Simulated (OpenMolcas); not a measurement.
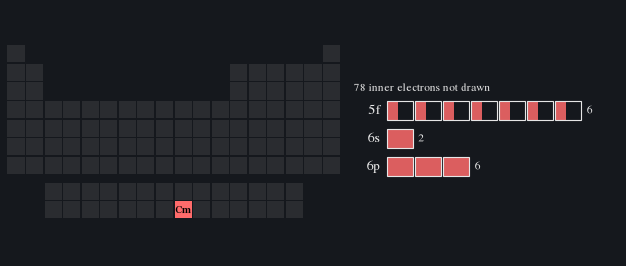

**Figure 1.** Left, the place of curium in the periodic table; right, the outer shells of the leading configuration of the lowest level: a box for each of the 2l + 1 orbitals, shaded by the share of the shell that is filled, with the electron count at the right.

**Multiconfigurational calculation for Cm⁴⁺ complex (part 1 of 2)**

System: Cm⁴⁺ with 2 ligands (Br; linear, 2.5 Å), with no charges around it.
Method: state-averaged CASSCF, active space 6 electrons in the shell 5f, basis ANO-RCC-VDZP on the metal and ANO-RCC-VDZP on the ligands, DKH2 scalar Hamiltonian, spin-orbit coupling by RASSI with atomic mean-field integrals (OpenMolcas).

## Input
```
&GATEWAY
Coord
3

Cm 0.0 0.0 0.0
Br 0.000000 0.000000 2.500000
Br 0.000000 0.000000 -2.500000
Basis=Cm.ANO-RCC-VDZP,Br.ANO-RCC-VDZP
Group=XYZ
NoMove
AngMom=0.0 0.0 0.0
AMFI
RICD
&SEWARD
&RASSCF
FileOrb=start.orb
Symmetry=1
Spin=7
nActEl=6 0 0
Inactive=39 40
Ras2=0 7
CIRoot=7 7 1
SDav=7
CIMx=300
Iter=150 100
PrWF=0.3
OrbListing=Nothing
MaxOrb=0
LevShft=1.0
>>> COPY $Project.JobIph JOB001
&RASSCF
FileOrb=start.orb
Symmetry=1
Spin=5
nActEl=6 0 0
Inactive=39 40
Ras2=0 7
CIRoot=140 140 1
SDav=140
CIMx=300
Iter=150 100
PrWF=0.3
OrbListing=Nothing
MaxOrb=0
CIOnly
LevShft=1.0
>>> COPY $Project.JobIph JOB002
&RASSCF
FileOrb=start.orb
Symmetry=1
Spin=3
nActEl=6 0 0
Inactive=39 40
Ras2=0 7
CIRoot=162 162 1
SDav=588
CIMx=300
Iter=150 100
PrWF=0.3
OrbListing=Nothing
MaxOrb=0
CIOnly
LevShft=1.0
>>> COPY $Project.JobIph JOB003
&RASSCF
FileOrb=start.orb
Symmetry=1
Spin=1
nActEl=6 0 0
Inactive=39 40
Ras2=0 7
CIRoot=162 162 1
SDav=490
CIMx=300
Iter=150 100
PrWF=0.3
OrbListing=Nothing
MaxOrb=0
CIOnly
LevShft=1.0
>>> COPY $Project.JobIph JOB004
&RASSI
NrOfJobIphs=4 7 85 75 2
1 2 3 4 5 6 7
1 2 3 4 5 6 7 8 9 10 11 12 13 14 15 16 17 18 19 20 21 22 23 24 25 26 27
28 29 30 31 32 33 34 35 36 37 38 39 40 41 42 43 44 45 46 47 48 49 50 51
52 53 54 55 56 57 58 59 60 61 62 63 64 65 66 67 68 69 70 71 72 73 74 75
76 77 78 79 80 81 82 83 84 85
1 2 3 4 5 6 7 8 9 10 11 12 13 14 15 16 17 18 19 20 21 22 23 24 25 26 27
28 29 30 31 32 33 34 35 36 37 38 39 40 41 42 43 44 45 46 47 48 49 50 51
52 53 54 55 56 57 58 59 60 61 62 63 64 65 66 67 68 69 70 71 72 73 74 75
1 2
IphNames
JOB001
JOB002
JOB003
JOB004
EJob
SpinOrbit
DIPRint=1.0
SOCoupling=1000.0
Subsets=2
Property=9
'ANGMOM' 1 'ANGMOM' 2 'ANGMOM' 3 'MLTPL  1' 1 'MLTPL  1' 2 'MLTPL  1' 3
'AMFI' 1 'AMFI' 2 'AMFI' 3
SOProperty=3
'ANGMOM' 1 'ANGMOM' 2 'ANGMOM' 3
```

The file start.orb holds starting orbitals from an earlier step. A driver script formed the levels outside the program, from RASSI's spin-orbit matrix and the active-space energies, averaged over the components of each term or state.

Hardware: 1 thread of Arm Neoverse V1, 24 GiB of memory available, shared host.

Command:
```bash
OMP_NUM_THREADS=1 MOLCAS_MEM=2457 MOLCAS_PROJECT=a pymolcas a.inp > a.log  # once for each step of the input, in one work folder
```

## Output (extracts)
```
--- SEWARD ---
Basis set label: CM.ANO-RCC...8S7P5D3F1G.

      Electronic valence basis set:
      ------------------
      Associated Effective Charge  96.000000 au
      Associated Actual Charge     96.000000 au
      Nuclear Model: Point charge

      Shell  nPrim  nBasis  Cartesian Spherical Contaminant
         s      26       8        X
         p      23       7        X
         d      17       5                 X
         f      13       3                 X
         g       5       1                 X
                  Relativistic Douglas-Kroll-Hess integrals:
                    - DKH order of Hamiltonian: 2
                    - DKH order of Properties : 0
                  Atomic mean-field integrals
--- RASSCF ---
Wave function specifications:
      -----------------------------

      Number of closed shell electrons         158
      Number of electrons in active shells       6
      Max number of holes in RAS1 space          0
      Max nr of electrons in RAS3 space          0
      Number of inactive orbitals               79
      Number of active orbitals                  7
      Number of secondary orbitals              52
      Spin quantum number                      3.0
      State symmetry                             1
Orbital specifications:
      -----------------------

      Symmetry species                           1   2
                                                ag  au
      Frozen orbitals                            0   0
      Inactive orbitals                         39  40
      Active orbitals                            0   7
      RAS1 orbitals                              0   0
      RAS2 orbitals                              0   7
      RAS3 orbitals                              0   0
      Secondary orbitals                        30  22
      Deleted orbitals                           0   0
      Number of basis functions                 69  69
      Number of CSFs                             7
      Number of root(s) required                 7
      Iter CI   SX   CI       RASSCF       Energy    max ROT     max BLB   max BLB  Level Ln srch  Step   QN
          iter iter root      energy       change     param      element    value   shift minimum  type update
 Nr of preliminary CI iterations:   1
      Total energies have been shifted. Add               -36000.00 au
        1   1   15    0  -398.26440622    0.00E+00   6.61E-02   21  54 1  3.48E-01*  1.64   0.00    SX    NO
        2   1   15    0  -398.72905941   -4.65E-01* -6.65E-02   34  51 1  2.46E-01*  1.31   0.00    SX    NO
        3   1   15    0  -398.90988212   -1.81E-01* -5.73E-02   31  50 1 -1.77E-01*  1.19   0.00    SX    NO
        4   1   15    0  -398.99759158   -8.77E-02* -4.60E-02   31  50 1 -1.33E-01*  1.10   0.00    SX    NO
        5   1   14    0  -399.04139943   -4.38E-02* -5.27E-02   31  50 1 -9.46E-02*  1.04   2.50    LS   YES
        6   1   15    0  -399.06877490   -2.74E-02* -3.82E-02   31  50 1 -3.90E-02*  0.97   1.45    QN   YES
        7   1   14    0  -399.07866837   -9.89E-03* -2.47E-02   34  54 1 -3.39E-02*  0.94   1.47    QN   YES
        8   1   13    0  -399.08250859   -3.84E-03* -1.52E-02   34  54 1 -2.70E-02*  0.94   1.53    QN   YES
        9   1   13    0  -399.08382041   -1.31E-03* -1.01E-02   34  54 1 -1.43E-02*  0.94   1.44    QN   YES
       10   1   13    0  -399.08423646   -4.16E-04* -7.62E-03   34  54 1 -5.79E-03*  0.94   1.56    QN   YES
        ...
       21   1    8    0  -399.08452112    4.33E-08* -1.38E-04   35  57 2 -1.59E-04*  0.94   0.29    LS   YES
       22   1    7    0  -399.08452117   -4.75E-08*  4.41E-05   35  57 2 -1.14E-04*  0.94   1.43    QN   YES
       23   1    7    0  -399.08452119   -2.35E-08* -3.22E-05   35  57 2 -5.63E-05   0.94   1.56    QN   YES
       24   1    6    0  -399.08452120   -8.51E-09  -2.62E-05   34  51 1 -2.50E-05   0.94   1.33    QN   YES
      Convergence after 24 iterations
       25   1    6    0  -399.08452120   -1.90E-09  -2.62E-05   34  51 1 -9.04E-06   0.94   1.33    QN   YES
      Natural orbitals and occupation numbers for root  1
      sym 2:   1.000000   1.000000   1.000000  -0.000000   1.000000   1.000000   1.000000
      Natural orbitals and occupation numbers for root  2
      sym 2:   1.000000   1.000000   1.000000   1.000000   0.000000   1.000000   1.000000
      Natural orbitals and occupation numbers for root  3
      sym 2:   1.000000   1.000000   0.000000   1.000000   1.000000   1.000000   1.000000
::    RASSCF root number  1 Total energy: -36399.11937548
::    RASSCF root number  2 Total energy: -36399.09345908
::    RASSCF root number  3 Total energy: -36399.09345908
::    RASSCF root number  4 Total energy: -36399.07571235
::    RASSCF root number  5 Total energy: -36399.07571235
::    RASSCF root number  6 Total energy: -36399.06696504
::    RASSCF root number  7 Total energy: -36399.06696504
--- RASSCF ---
Wave function specifications:
      -----------------------------

      Number of closed shell electrons         158
      Number of electrons in active shells       6
      Max number of holes in RAS1 space          0
      Max nr of electrons in RAS3 space          0
      Number of inactive orbitals               79
      Number of active orbitals                  7
      Number of secondary orbitals              52
      Spin quantum number                      2.0
      State symmetry                             1
Orbital specifications:
      -----------------------

      Symmetry species                           1   2
                                                ag  au
      Frozen orbitals                            0   0
      Inactive orbitals                         39  40
      Active orbitals                            0   7
      RAS1 orbitals                              0   0
      RAS2 orbitals                              0   7
      RAS3 orbitals                              0   0
      Secondary orbitals                        30  22
      Deleted orbitals                           0   0
      Number of basis functions                 69  69
      Number of CSFs                           140
      Number of root(s) required               140
      Iter CI   SX   CI       RASSCF       Energy    max ROT     max BLB   max BLB  Level Ln srch  Step   QN
          iter iter root      energy       change     param      element    value   shift minimum  type update
 Nr of preliminary CI iterations:   1
        1   1    0    0-36398.91909612    0.00E+00   0.00E+00   41  48 2 -1.34E-02*  0.00   0.00    SX    NO
      Natural orbitals and occupation numbers for root  1
      sym 2:   0.863987   0.958529   1.060796   0.433054   0.828549   0.994786   0.860300
      Natural orbitals and occupation numbers for root  2
      sym 2:   0.860300   0.958529   0.828549   0.433054   1.060796   0.994786   0.863987
      Natural orbitals and occupation numbers for root  3
      sym 2:   0.999220   0.954564   0.998142   0.096149   0.998142   0.954564   0.999220
::    RASSCF root number  1 Total energy: -36399.01198786
::    RASSCF root number  2 Total energy: -36399.01198786
::    RASSCF root number  3 Total energy: -36399.01109131
::    RASSCF root number  4 Total energy: -36399.00802628
::    RASSCF root number  5 Total energy: -36399.00802628
::    RASSCF root number  6 Total energy: -36399.00747863
::    RASSCF root number  7 Total energy: -36399.00747863
::    RASSCF root number  8 Total energy: -36399.00305411
::    RASSCF root number  9 Total energy: -36399.00305411
::    RASSCF root number 10 Total energy: -36399.00244475
::    RASSCF root number 11 Total energy: -36399.00244475
::    RASSCF root number 12 Total energy: -36399.00121658
::    RASSCF root number 13 Total energy: -36399.00121658
::    RASSCF root number 14 Total energy: -36398.99825481
::    RASSCF root number 15 Total energy: -36398.99825481
::    RASSCF root number 16 Total energy: -36398.99776995
::    RASSCF root number 17 Total energy: -36398.99776995
::    RASSCF root number 18 Total energy: -36398.99283034
::    RASSCF root number 19 Total energy: -36398.99283034
::    RASSCF root number 20 Total energy: -36398.99264777
::    RASSCF root number 21 Total energy: -36398.98940170
::    RASSCF root number 22 Total energy: -36398.98849219
::    RASSCF root number 23 Total energy: -36398.98849219
::    RASSCF root number 24 Total energy: -36398.98665137
::    RASSCF root number 25 Total energy: -36398.98665137
::    RASSCF root number 26 Total energy: -36398.98399901
::    RASSCF root number 27 Total energy: -36398.98399901
::    RASSCF root number 28 Total energy: -36398.98353764
::    RASSCF root number 29 Total energy: -36398.98353764
::    RASSCF root number 30 Total energy: -36398.98199627
--- RASSCF ---
Wave function specifications:
      -----------------------------

      Number of closed shell electrons         158
      Number of electrons in active shells       6
      Max number of holes in RAS1 space          0
      Max nr of electrons in RAS3 space          0
      Number of inactive orbitals               79
      Number of active orbitals                  7
      Number of secondary orbitals              52
      Spin quantum number                      1.0
      State symmetry                             1
Orbital specifications:
      -----------------------

      Symmetry species                           1   2
                                                ag  au
      Frozen orbitals                            0   0
      Inactive orbitals                         39  40
      Active orbitals                            0   7
      RAS1 orbitals                              0   0
      RAS2 orbitals                              0   7
      RAS3 orbitals                              0   0
      Secondary orbitals                        30  22
      Deleted orbitals                           0   0
      Number of basis functions                 69  69
      Number of CSFs                           588
      Number of root(s) required               162
      Iter CI   SX   CI       RASSCF       Energy    max ROT     max BLB   max BLB  Level Ln srch  Step   QN
          iter iter root      energy       change     param      element    value   shift minimum  type update
 Nr of preliminary CI iterations:   1
        1   1    0    0-36398.91733813    0.00E+00   0.00E+00   28  43 1 -2.39E-02*  0.00   0.00    SX    NO
      Natural orbitals and occupation numbers for root  1
      sym 2:   1.000000   0.960889   1.000000   0.078222   1.000000   0.960889   1.000000
      Natural orbitals and occupation numbers for root  2
      sym 2:   1.000000   0.960889   1.000000   0.078222   1.000000   0.960889   1.000000
      Natural orbitals and occupation numbers for root  3
      sym 2:   0.983832   0.949178   1.005018   0.123943   1.005018   0.949178   0.983832
::    RASSCF root number  1 Total energy: -36398.95245582
::    RASSCF root number  2 Total energy: -36398.95245582
::    RASSCF root number  3 Total energy: -36398.94755244
::    RASSCF root number  4 Total energy: -36398.94755244
::    RASSCF root number  5 Total energy: -36398.94341443
::    RASSCF root number  6 Total energy: -36398.94341443
::    RASSCF root number  7 Total energy: -36398.94328333
::    RASSCF root number  8 Total energy: -36398.94328333
::    RASSCF root number  9 Total energy: -36398.94019198
::    RASSCF root number 10 Total energy: -36398.93938261
::    RASSCF root number 11 Total energy: -36398.93938261
::    RASSCF root number 12 Total energy: -36398.93927283
::    RASSCF root number 13 Total energy: -36398.93927283
::    RASSCF root number 14 Total energy: -36398.93688814
::    RASSCF root number 15 Total energy: -36398.93688814
::    RASSCF root number 16 Total energy: -36398.93572975
::    RASSCF root number 17 Total energy: -36398.93572975
::    RASSCF root number 18 Total energy: -36398.93561465
::    RASSCF root number 19 Total energy: -36398.93561465
::    RASSCF root number 20 Total energy: -36398.93502105
::    RASSCF root number 21 Total energy: -36398.93502105
::    RASSCF root number 22 Total energy: -36398.93494388
::    RASSCF root number 23 Total energy: -36398.93494388
::    RASSCF root number 24 Total energy: -36398.93477000
::    RASSCF root number 25 Total energy: -36398.93477000
::    RASSCF root number 26 Total energy: -36398.93458770
::    RASSCF root number 27 Total energy: -36398.93321576
::    RASSCF root number 28 Total energy: -36398.93321576
::    RASSCF root number 29 Total energy: -36398.93292905
::    RASSCF root number 30 Total energy: -36398.93292905
--- RASSCF ---
Wave function specifications:
      -----------------------------

      Number of closed shell electrons         158
      Number of electrons in active shells       6
      Max number of holes in RAS1 space          0
      Max nr of electrons in RAS3 space          0
      Number of inactive orbitals               79
      Number of active orbitals                  7
      Number of secondary orbitals              52
      Spin quantum number                      0.0
      State symmetry                             1
Orbital specifications:
      -----------------------

      Symmetry species                           1   2
                                                ag  au
      Frozen orbitals                            0   0
      Inactive orbitals                         39  40
      Active orbitals                            0   7
      RAS1 orbitals                              0   0
      RAS2 orbitals                              0   7
      RAS3 orbitals                              0   0
      Secondary orbitals                        30  22
      Deleted orbitals                           0   0
      Number of basis functions                 69  69
      Number of CSFs                           490
      Number of root(s) required               162
      Iter CI   SX   CI       RASSCF       Energy    max ROT     max BLB   max BLB  Level Ln srch  Step   QN
          iter iter root      energy       change     param      element    value   shift minimum  type update
 Nr of preliminary CI iterations:   1
        1   1    0    0-36398.87665385    0.00E+00   0.00E+00   41  48 2 -2.33E-02*  0.00   0.00    SX    NO
      Natural orbitals and occupation numbers for root  1
      sym 2:   1.000000   1.000000   1.000000   0.000000   1.000000   1.000000   1.000000
      Natural orbitals and occupation numbers for root  2
      sym 2:   1.000000   1.000000   1.000000   0.000000   1.000000   1.000000   1.000000
      Natural orbitals and occupation numbers for root  3
      sym 2:   1.000000   1.000000   0.500000   1.000000   0.500000   1.000000   1.000000
::    RASSCF root number  1 Total energy: -36398.92820016
::    RASSCF root number  2 Total energy: -36398.92820016
::    RASSCF root number  3 Total energy: -36398.90830756
::    RASSCF root number  4 Total energy: -36398.90830756
::    RASSCF root number  5 Total energy: -36398.90746698
::    RASSCF root number  6 Total energy: -36398.90746698
::    RASSCF root number  7 Total energy: -36398.90685295
::    RASSCF root number  8 Total energy: -36398.90685295
::    RASSCF root number  9 Total energy: -36398.90630184
::    RASSCF root number 10 Total energy: -36398.90630184
::    RASSCF root number 11 Total energy: -36398.90594083
::    RASSCF root number 12 Total energy: -36398.90579930
::    RASSCF root number 13 Total energy: -36398.90579930
::    RASSCF root number 14 Total energy: -36398.90572579
::    RASSCF root number 15 Total energy: -36398.90572579
::    RASSCF root number 16 Total energy: -36398.90434160
::    RASSCF root number 17 Total energy: -36398.90434160
::    RASSCF root number 18 Total energy: -36398.90404263
::    RASSCF root number 19 Total energy: -36398.90404263
::    RASSCF root number 20 Total energy: -36398.90332191
::    RASSCF root number 21 Total energy: -36398.90332191
::    RASSCF root number 22 Total energy: -36398.90103004
::    RASSCF root number 23 Total energy: -36398.90103004
::    RASSCF root number 24 Total energy: -36398.90043847
::    RASSCF root number 25 Total energy: -36398.90043847
::    RASSCF root number 26 Total energy: -36398.90027330
::    RASSCF root number 27 Total energy: -36398.90027330
::    RASSCF root number 28 Total energy: -36398.90012505
::    RASSCF root number 29 Total energy: -36398.90012505
::    RASSCF root number 30 Total energy: -36398.90005401
```

(Continued in part 2.) Outcome of the run: converged.

Time and hardware: the OpenMolcas run behind this (3 atoms in its input) took 2.4 min of wall time on one thread of Arm Neoverse V1. The machine was shared, so the time is rough.
